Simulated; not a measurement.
# The crystal structure of BN

BN (space group P6₃mc, No. 186), a = 2.543 Å and c = 4.207 Å. The picture shows the structure after relaxing cell and atoms with r²SCAN.

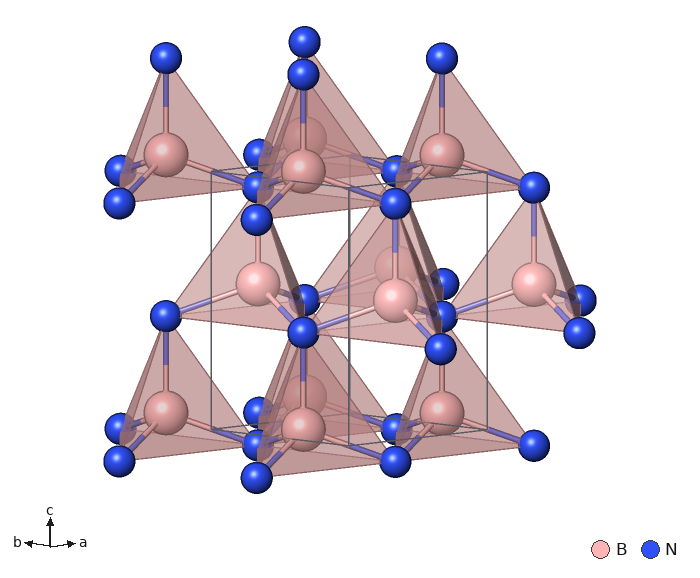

The B atoms sit inside the shaded polyhedra. The frame is the conventional cell. Atoms beyond the cell are drawn where they complete the neighbours of those inside.

Each B has four N neighbours, 1.56–1.58 Å away, at the corners of a tetrahedron. The BN₄ tetrahedra share corners with one another. Each N is bound to four B. Taken together, the bonds run through the whole crystal in three dimensions.

With 2 formula units in a cell of 23.6 Å³ the density is 3.50 g/cm³.

Cost of the run (cell relaxation, r2SCAN, BN, 4 atoms, k-mesh 12×12×7, cutoff 500 eV): 4.7 s of wall time on 8 threads of Arm Neoverse V2, shared host.
